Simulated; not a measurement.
GeH₂F₄: molecular dynamics (part 1 of 3)

GeH₂F₄, computed with RKS BLYP-D4/def2-SVP.

It belongs to a series of runs on one base structure; here: dynamics from the highest image of the converged band.

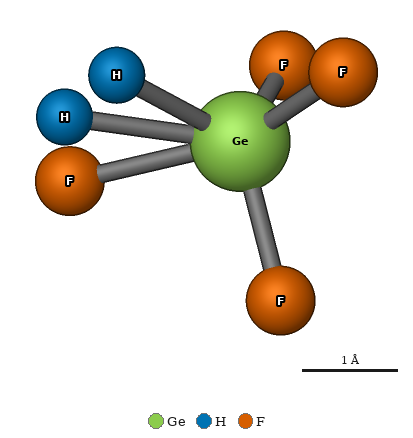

Fig. 1: The starting structure (ball-and-stick view, seen at a tilt). Sticks mark near contacts. Bond lengths as drawn: F–Ge 1.73 to 1.96 Å and Ge–H 1.82 to 1.90 Å.

The input:
```yaml
crystal:
  periodic: [false, false, false]
  atoms:
    - { symbol: Ge, position_ang: [-0.414267, 0.03932, -0.126996] }
    - { symbol: H, position_ang: [0.797578, -0.005257, 1.224889] }
    - { symbol: F, position_ang: [-0.989667, -1.430564, -0.841927] }
    - { symbol: F, position_ang: [-0.623927, 1.478163, -1.070875] }
    - { symbol: F, position_ang: [-1.568601, 0.291155, 1.163949] }
    - { symbol: H, position_ang: [1.390229, -0.135991, 0.44912] }
    - { symbol: F, position_ang: [1.408455, -0.236826, -0.79816] }
basis:
  gaussian: { orbitals: def2-SVP }
hamiltonian:
  xc: blyp
  dispersion: d4
md:
  timestep: 0.5
  n_steps: 200
  ensemble: nve
  temperature: 100.0
  initial_velocities: maxwell_boltzmann
  seed: 10001
```

Hardware: 2 threads of Intel Xeon (Granite Rapids), 32 GiB of memory available, shared host.

Launch command:
```bash
dft run input.yaml --threads 2 --pin off --max-ram 3072MiB --backend cpu --events-out ev --progress --plain --runs-dir out
```

Log:
```
Engine: dft, x86_64-unknown-linux-gnu
Functional definition: BLYP
  parameter beta = 0.0042
  parameter a = 0.04918
  parameter b = 0.132
  parameter c = 0.2533
  parameter d = 0.349
  exchange = b88_x(beta = beta)
  correlation = lyp_c(a = a, b = b, c = c, d = d)
1059 factors; their error is unknown
mean field evaluation 1: about -67397.4060 eV, gradient 6.9e1 eV
mean field evaluation 2: about -67365.7767 eV, gradient 1.6e2 eV
mean field evaluation 4: about -67404.3342 eV, gradient 7.6e0 eV
mean field evaluation 8: about -67404.3607 eV, gradient 1.4e-1 eV
mean field evaluation 16: about -67404.3608 eV, gradient 3.2e-5 eV
mean field -67404.36078442 eV, -2477.0645705108 hartree, gradient 3.2e-5 eV, S^2 0.000000; 0 other end points of the search recorded, 0 dependent functions left out
the calculation of the forces begins
reference -67404.36104923 eV, -2477.0645802423 hartree; 35, 35 occupied and 63, 63 virtual orbitals, 1059 factors
md step     0: t =     0.00 fs  T =   100.0 K  F+E_penalty+E_count = -67404.60658645 eV  E_kin = 0.064630 eV  conserved = -67404.54195645 eV  (28 SCF iters)
these checks for a lower state are left out or cut short: starts, cluster_reference, orbital_swaps, neighbouring_geometries, increment
1059 factors; their error is unknown
mean field -67404.36010815 eV, -2477.0645456581 hartree, gradient 4.4e-6 eV, S^2 0.000000; 0 other end points of the search recorded, 0 dependent functions left out
the calculation of the forces begins
reference -67404.36037292 eV, -2477.0645553885 hartree; 35, 35 occupied and 63, 63 virtual orbitals, 1059 factors
md step     1: t =     0.50 fs  T =    99.0 K  F+E_penalty+E_count = -67404.60590576 eV  E_kin = 0.063953 eV  conserved = -67404.54195294 eV  (32 SCF iters)
[... from here on the SCF iterations and repeated set-up lines of each step are left out, up to the last step ...]
md step     2: t =     1.00 fs  T =    96.5 K  F+E_penalty+E_count = -67404.60433487 eV  E_kin = 0.062391 eV  conserved = -67404.54194425 eV  (33 SCF iters)
md step     3: t =     1.50 fs  T =    93.0 K  F+E_penalty+E_count = -67404.60200920 eV  E_kin = 0.060078 eV  conserved = -67404.54193135 eV  (32 SCF iters)
md step     4: t =     2.00 fs  T =    88.5 K  F+E_penalty+E_count = -67404.59913093 eV  E_kin = 0.057215 eV  conserved = -67404.54191585 eV  (32 SCF iters)
md step     5: t =     2.50 fs  T =    83.6 K  F+E_penalty+E_count = -67404.59594605 eV  E_kin = 0.054047 eV  conserved = -67404.54189915 eV  (32 SCF iters)
md step     6: t =     3.00 fs  T =    78.7 K  F+E_penalty+E_count = -67404.59272035 eV  E_kin = 0.050838 eV  conserved = -67404.54188276 eV  (32 SCF iters)
md step     7: t =     3.50 fs  T =    74.0 K  F+E_penalty+E_count = -67404.58971530 eV  E_kin = 0.047847 eV  conserved = -67404.54186805 eV  (32 SCF iters)
md step     8: t =     4.00 fs  T =    70.1 K  F+E_penalty+E_count = -67404.58716619 eV  E_kin = 0.045310 eV  conserved = -67404.54185614 eV  (32 SCF iters)
md step     9: t =     4.50 fs  T =    67.2 K  F+E_penalty+E_count = -67404.58526402 eV  E_kin = 0.043416 eV  conserved = -67404.54184786 eV  (32 SCF iters)
md step    10: t =     5.00 fs  T =    65.4 K  F+E_penalty+E_count = -67404.58414212 eV  E_kin = 0.042298 eV  conserved = -67404.54184369 eV  (32 SCF iters)
md step    11: t =     5.50 fs  T =    65.0 K  F+E_penalty+E_count = -67404.58386861 eV  E_kin = 0.042025 eV  conserved = -67404.54184373 eV  (32 SCF iters)
md step    12: t =     6.00 fs  T =    65.9 K  F+E_penalty+E_count = -67404.58444519 eV  E_kin = 0.042598 eV  conserved = -67404.54184763 eV  (32 SCF iters)
md step    13: t =     6.50 fs  T =    68.0 K  F+E_penalty+E_count = -67404.58581267 eV  E_kin = 0.043958 eV  conserved = -67404.54185453 eV  (31 SCF iters)
md step    14: t =     7.00 fs  T =    71.2 K  F+E_penalty+E_count = -67404.58786377 eV  E_kin = 0.046000 eV  conserved = -67404.54186374 eV  (31 SCF iters)
md step    15: t =     7.50 fs  T =    75.2 K  F+E_penalty+E_count = -67404.59045956 eV  E_kin = 0.048586 eV  conserved = -67404.54187370 eV  (31 SCF iters)
md step    16: t =     8.00 fs  T =    79.8 K  F+E_penalty+E_count = -67404.59345174 eV  E_kin = 0.051569 eV  conserved = -67404.54188292 eV  (31 SCF iters)
md step    17: t =     8.50 fs  T =    84.8 K  F+E_penalty+E_count = -67404.59670549 eV  E_kin = 0.054815 eV  conserved = -67404.54189023 eV  (28 SCF iters)
md step    18: t =     9.00 fs  T =    90.1 K  F+E_penalty+E_count = -67404.60012071 eV  E_kin = 0.058226 eV  conserved = -67404.54189463 eV  (31 SCF iters)
md step    19: t =     9.50 fs  T =    95.5 K  F+E_penalty+E_count = -67404.60364952 eV  E_kin = 0.061754 eV  conserved = -67404.54189571 eV  (31 SCF iters)
md step    20: t =    10.00 fs  T =   101.2 K  F+E_penalty+E_count = -67404.60730579 eV  E_kin = 0.065413 eV  conserved = -67404.54189239 eV  (31 SCF iters)
md step    21: t =    10.50 fs  T =   107.2 K  F+E_penalty+E_count = -67404.61117209 eV  E_kin = 0.069285 eV  conserved = -67404.54188667 eV  (31 SCF iters)
md step    22: t =    11.00 fs  T =   113.7 K  F+E_penalty+E_count = -67404.61538999 eV  E_kin = 0.073511 eV  conserved = -67404.54187885 eV  (31 SCF iters)
md step    23: t =    11.50 fs  T =   121.1 K  F+E_penalty+E_count = -67404.62015012 eV  E_kin = 0.078280 eV  conserved = -67404.54187022 eV  (31 SCF iters)
md step    24: t =    12.00 fs  T =   129.7 K  F+E_penalty+E_count = -67404.62567406 eV  E_kin = 0.083812 eV  conserved = -67404.54186210 eV  (32 SCF iters)
md step    25: t =    12.50 fs  T =   139.8 K  F+E_penalty+E_count = -67404.63219613 eV  E_kin = 0.090341 eV  conserved = -67404.54185538 eV  (31 SCF iters)
md step    26: t =    13.00 fs  T =   151.8 K  F+E_penalty+E_count = -67404.63995058 eV  E_kin = 0.098101 eV  conserved = -67404.54184995 eV  (31 SCF iters)
md step    27: t =    13.50 fs  T =   166.1 K  F+E_penalty+E_count = -67404.64917124 eV  E_kin = 0.107327 eV  conserved = -67404.54184417 eV  (32 SCF iters)
md step    28: t =    14.00 fs  T =   183.0 K  F+E_penalty+E_count = -67404.66010933 eV  E_kin = 0.118274 eV  conserved = -67404.54183569 eV  (31 SCF iters)
md step    29: t =    14.50 fs  T =   203.1 K  F+E_penalty+E_count = -67404.67306280 eV  E_kin = 0.131241 eV  conserved = -67404.54182163 eV  (32 SCF iters)
md step    30: t =    15.00 fs  T =   226.8 K  F+E_penalty+E_count = -67404.68840126 eV  E_kin = 0.146600 eV  conserved = -67404.54180173 eV  (32 SCF iters)
md step    31: t =    15.50 fs  T =   254.9 K  F+E_penalty+E_count = -67404.70654849 eV  E_kin = 0.164767 eV  conserved = -67404.54178118 eV  (31 SCF iters)
md step    32: t =    16.00 fs  T =   288.0 K  F+E_penalty+E_count = -67404.72788620 eV  E_kin = 0.186114 eV  conserved = -67404.54177233 eV  (31 SCF iters, 3 dispersion substeps)
md step    33: t =    16.50 fs  T =   326.1 K  F+E_penalty+E_count = -67404.75256773 eV  E_kin = 0.210778 eV  conserved = -67404.54178954 eV  (31 SCF iters, 3 dispersion substeps)
md step    34: t =    17.00 fs  T =   369.0 K  F+E_penalty+E_count = -67404.78030314 eV  E_kin = 0.238460 eV  conserved = -67404.54184317 eV  (30 SCF iters, 3 dispersion substeps)
md step    35: t =    17.50 fs  T =   415.1 K  F+E_penalty+E_count = -67404.81022488 eV  E_kin = 0.268295 eV  conserved = -67404.54193037 eV  (28 SCF iters, 3 dispersion substeps)
md step    36: t =    18.00 fs  T =   462.5 K  F+E_penalty+E_count = -67404.84095630 eV  E_kin = 0.298924 eV  conserved = -67404.54203223 eV  (30 SCF iters, 3 dispersion substeps)
md step    37: t =    18.50 fs  T =   508.7 K  F+E_penalty+E_count = -67404.87091629 eV  E_kin = 0.328796 eV  conserved = -67404.54212058 eV  (31 SCF iters, 3 dispersion substeps)
md step    38: t =    19.00 fs  T =   551.7 K  F+E_penalty+E_count = -67404.89876096 eV  E_kin = 0.356592 eV  conserved = -67404.54216888 eV  (30 SCF iters, 3 dispersion substeps)
md step    39: t =    19.50 fs  T =   590.5 K  F+E_penalty+E_count = -67404.92378777 eV  E_kin = 0.381624 eV  conserved = -67404.54216422 eV  (30 SCF iters, 3 dispersion substeps)
md step    40: t =    20.00 fs  T =   625.1 K  F+E_penalty+E_count = -67404.94613527 eV  E_kin = 0.404027 eV  conserved = -67404.54210854 eV  (30 SCF iters, 3 dispersion substeps)
md step    41: t =    20.50 fs  T =   657.1 K  F+E_penalty+E_count = -67404.96672828 eV  E_kin = 0.424705 eV  conserved = -67404.54202375 eV  (29 SCF iters, 3 dispersion substeps)
md step    42: t =    21.00 fs  T =   688.6 K  F+E_penalty+E_count = -67404.98697115 eV  E_kin = 0.445035 eV  conserved = -67404.54193566 eV  (29 SCF iters, 3 dispersion substeps)
md step    43: t =    21.50 fs  T =   721.7 K  F+E_penalty+E_count = -67405.00831603 eV  E_kin = 0.466443 eV  conserved = -67404.54187333 eV  (28 SCF iters, 3 dispersion substeps)
md step    44: t =    22.00 fs  T =   758.1 K  F+E_penalty+E_count = -67405.03180169 eV  E_kin = 0.489943 eV  conserved = -67404.54185908 eV  (27 SCF iters, 3 dispersion substeps)
md step    45: t =    22.50 fs  T =   798.1 K  F+E_penalty+E_count = -67405.05769745 eV  E_kin = 0.515795 eV  conserved = -67404.54190235 eV  (28 SCF iters, 3 dispersion substeps)
md step    46: t =    23.00 fs  T =   840.7 K  F+E_penalty+E_count = -67405.08535958 eV  E_kin = 0.543367 eV  conserved = -67404.54199268 eV  (28 SCF iters, 3 dispersion substeps)
md step    47: t =    23.50 fs  T =   884.0 K  F+E_penalty+E_count = -67405.11339667 eV  E_kin = 0.571299 eV  conserved = -67404.54209778 eV  (28 SCF iters, 3 dispersion substeps)
md step    48: t =    24.00 fs  T =   925.3 K  F+E_penalty+E_count = -67405.14018029 eV  E_kin = 0.598013 eV  conserved = -67404.54216773 eV  (27 SCF iters, 3 dispersion substeps)
md step    49: t =    24.50 fs  T =   963.1 K  F+E_penalty+E_count = -67405.16461102 eV  E_kin = 0.622456 eV  conserved = -67404.54215532 eV  (27 SCF iters, 3 dispersion substeps)
md step    50: t =    25.00 fs  T =   997.6 K  F+E_penalty+E_count = -67405.18682467 eV  E_kin = 0.644776 eV  conserved = -67404.54204829 eV  (28 SCF iters, 3 dispersion substeps)
md step    51: t =    25.50 fs  T =  1031.2 K  F+E_penalty+E_count = -67405.20835323 eV  E_kin = 0.666458 eV  conserved = -67404.54189543 eV  (27 SCF iters, 3 dispersion substeps)
md step    52: t =    26.00 fs  T =  1067.0 K  F+E_penalty+E_count = -67405.23138876 eV  E_kin = 0.689598 eV  conserved = -67404.54179100 eV  (27 SCF iters, 3 dispersion substeps)
md step    53: t =    26.50 fs  T =  1107.2 K  F+E_penalty+E_count = -67405.25739696 eV  E_kin = 0.715583 eV  conserved = -67404.54181397 eV  (26 SCF iters, 3 dispersion substeps)
md step    54: t =    27.00 fs  T =  1151.2 K  F+E_penalty+E_count = -67405.28598302 eV  E_kin = 0.744020 eV  conserved = -67404.54196286 eV  (26 SCF iters, 3 dispersion substeps)
md step    55: t =    27.50 fs  T =  1195.7 K  F+E_penalty+E_count = -67405.31492228 eV  E_kin = 0.772767 eV  conserved = -67404.54215515 eV  (27 SCF iters, 3 dispersion substeps)
md step    56: t =    28.00 fs  T =  1236.4 K  F+E_penalty+E_count = -67405.34138380 eV  E_kin = 0.799097 eV  conserved = -67404.54228649 eV  (26 SCF iters, 3 dispersion substeps)
md step    57: t =    28.50 fs  T =  1270.6 K  F+E_penalty+E_count = -67405.36347165 eV  E_kin = 0.821173 eV  conserved = -67404.54229914 eV  (27 SCF iters, 3 dispersion substeps)
md step    58: t =    29.00 fs  T =  1298.0 K  F+E_penalty+E_count = -67405.38110105 eV  E_kin = 0.838899 eV  conserved = -67404.54220160 eV  (27 SCF iters, 3 dispersion substeps)
md step    59: t =    29.50 fs  T =  1321.1 K  F+E_penalty+E_count = -67405.39588000 eV  E_kin = 0.853832 eV  conserved = -67404.54204805 eV  (27 SCF iters, 3 dispersion substeps)
md step    60: t =    30.00 fs  T =  1343.6 K  F+E_penalty+E_count = -67405.41029171 eV  E_kin = 0.868390 eV  conserved = -67404.54190155 eV  (27 SCF iters, 3 dispersion substeps)
md step    61: t =    30.50 fs  T =  1369.1 K  F+E_penalty+E_count = -67405.42669282 eV  E_kin = 0.884880 eV  conserved = -67404.54181292 eV  (27 SCF iters, 3 dispersion substeps)
md step    62: t =    31.00 fs  T =  1399.8 K  F+E_penalty+E_count = -67405.44649700 eV  E_kin = 0.904687 eV  conserved = -67404.54181002 eV  (24 SCF iters, 3 dispersion substeps)
md step    63: t =    31.50 fs  T =  1435.6 K  F+E_penalty+E_count = -67405.46973095 eV  E_kin = 0.927838 eV  conserved = -67404.54189298 eV  (27 SCF iters, 3 dispersion substeps)
md step    64: t =    32.00 fs  T =  1474.6 K  F+E_penalty+E_count = -67405.49503715 eV  E_kin = 0.953004 eV  conserved = -67404.54203304 eV  (26 SCF iters, 3 dispersion substeps)
md step    65: t =    32.50 fs  T =  1513.2 K  F+E_penalty+E_count = -67405.52014596 eV  E_kin = 0.977970 eV  conserved = -67404.54217566 eV  (28 SCF iters, 3 dispersion substeps)
md step    66: t =    33.00 fs  T =  1548.1 K  F+E_penalty+E_count = -67405.54276687 eV  E_kin = 1.000516 eV  conserved = -67404.54225062 eV  (26 SCF iters, 3 dispersion substeps)
md step    67: t =    33.50 fs  T =  1577.4 K  F+E_penalty+E_count = -67405.56168191 eV  E_kin = 1.019477 eV  conserved = -67404.54220456 eV  (27 SCF iters, 3 dispersion substeps)
md step    68: t =    34.00 fs  T =  1602.2 K  F+E_penalty+E_count = -67405.57754052 eV  E_kin = 1.035497 eV  conserved = -67404.54204356 eV  (27 SCF iters, 3 dispersion substeps)
md step    69: t =    34.50 fs  T =  1626.0 K  F+E_penalty+E_count = -67405.59272656 eV  E_kin = 1.050872 eV  conserved = -67404.54185426 eV  (27 SCF iters, 3 dispersion substeps)
md step    70: t =    35.00 fs  T =  1652.9 K  F+E_penalty+E_count = -67405.61003417 eV  E_kin = 1.068272 eV  conserved = -67404.54176224 eV  (27 SCF iters, 3 dispersion substeps)
md step    71: t =    35.50 fs  T =  1684.9 K  F+E_penalty+E_count = -67405.63080139 eV  E_kin = 1.088961 eV  conserved = -67404.54184005 eV  (27 SCF iters, 3 dispersion substeps)
md step    72: t =    36.00 fs  T =  1720.3 K  F+E_penalty+E_count = -67405.65384771 eV  E_kin = 1.111803 eV  conserved = -67404.54204426 eV  (27 SCF iters, 3 dispersion substeps)
md step    73: t =    36.50 fs  T =  1754.4 K  F+E_penalty+E_count = -67405.67610788 eV  E_kin = 1.133857 eV  conserved = -67404.54225085 eV  (27 SCF iters, 3 dispersion substeps)
md step    74: t =    37.00 fs  T =  1782.7 K  F+E_penalty+E_count = -67405.69447484 eV  E_kin = 1.152128 eV  conserved = -67404.54234724 eV  (26 SCF iters, 3 dispersion substeps)
md step    75: t =    37.50 fs  T =  1802.9 K  F+E_penalty+E_count = -67405.70749718 eV  E_kin = 1.165198 eV  conserved = -67404.54229878 eV  (27 SCF iters, 3 dispersion substeps)
md step    76: t =    38.00 fs  T =  1816.2 K  F+E_penalty+E_count = -67405.71594217 eV  E_kin = 1.173797 eV  conserved = -67404.54214566 eV  (28 SCF iters, 3 dispersion substeps)
md step    77: t =    38.50 fs  T =  1826.2 K  F+E_penalty+E_count = -67405.72221176 eV  E_kin = 1.180249 eV  conserved = -67404.54196256 eV  (27 SCF iters, 3 dispersion substeps)
md step    78: t =    39.00 fs  T =  1837.2 K  F+E_penalty+E_count = -67405.72919085 eV  E_kin = 1.187370 eV  conserved = -67404.54182046 eV  (26 SCF iters, 3 dispersion substeps)
md step    79: t =    39.50 fs  T =  1852.6 K  F+E_penalty+E_count = -67405.73911960 eV  E_kin = 1.197353 eV  conserved = -67404.54176640 eV  (26 SCF iters, 3 dispersion substeps)
md step    80: t =    40.00 fs  T =  1873.8 K  F+E_penalty+E_count = -67405.75283347 eV  E_kin = 1.211017 eV  conserved = -67404.54181625 eV  (25 SCF iters, 3 dispersion substeps)
md step    81: t =    40.50 fs  T =  1899.4 K  F+E_penalty+E_count = -67405.76951151 eV  E_kin = 1.227559 eV  conserved = -67404.54195215 eV  (27 SCF iters, 3 dispersion substeps)
md step    82: t =    41.00 fs  T =  1926.1 K  F+E_penalty+E_count = -67405.78698084 eV  E_kin = 1.244859 eV  conserved = -67404.54212233 eV  (27 SCF iters, 3 dispersion substeps)
md step    83: t =    41.50 fs  T =  1950.0 K  F+E_penalty+E_count = -67405.80256083 eV  E_kin = 1.260311 eV  conserved = -67404.54225014 eV  (26 SCF iters, 3 dispersion substeps)
md step    84: t =    42.00 fs  T =  1968.1 K  F+E_penalty+E_count = -67405.81427047 eV  E_kin = 1.272008 eV  conserved = -67404.54226272 eV  (27 SCF iters, 3 dispersion substeps)
md step    85: t =    42.50 fs  T =  1980.2 K  F+E_penalty+E_count = -67405.82193017 eV  E_kin = 1.279792 eV  conserved = -67404.54213827 eV  (27 SCF iters, 3 dispersion substeps)
md step    86: t =    43.00 fs  T =  1989.0 K  F+E_penalty+E_count = -67405.82744360 eV  E_kin = 1.285501 eV  conserved = -67404.54194220 eV  (26 SCF iters, 3 dispersion substeps)
md step    87: t =    43.50 fs  T =  1999.0 K  F+E_penalty+E_count = -67405.83376144 eV  E_kin = 1.291956 eV  conserved = -67404.54180568 eV  (27 SCF iters, 3 dispersion substeps)
md step    88: t =    44.00 fs  T =  2013.1 K  F+E_penalty+E_count = -67405.84292022 eV  E_kin = 1.301089 eV  conserved = -67404.54183105 eV  (26 SCF iters, 3 dispersion substeps)
md step    89: t =    44.50 fs  T =  2030.8 K  F+E_penalty+E_count = -67405.85453478 eV  E_kin = 1.312530 eV  conserved = -67404.54200514 eV  (26 SCF iters, 3 dispersion substeps)
md step    90: t =    45.00 fs  T =  2048.2 K  F+E_penalty+E_count = -67405.86599135 eV  E_kin = 1.323782 eV  conserved = -67404.54220947 eV  (27 SCF iters, 3 dispersion substeps)
```

Run time: the BLYP-D4/def2-SVP dynamics run behind this (7 atoms in its input) took 2.5 min of wall time on 2 threads of Intel Xeon 6975P-C (Granite Rapids). The machine was shared, so the time is rough. The program was a development build.
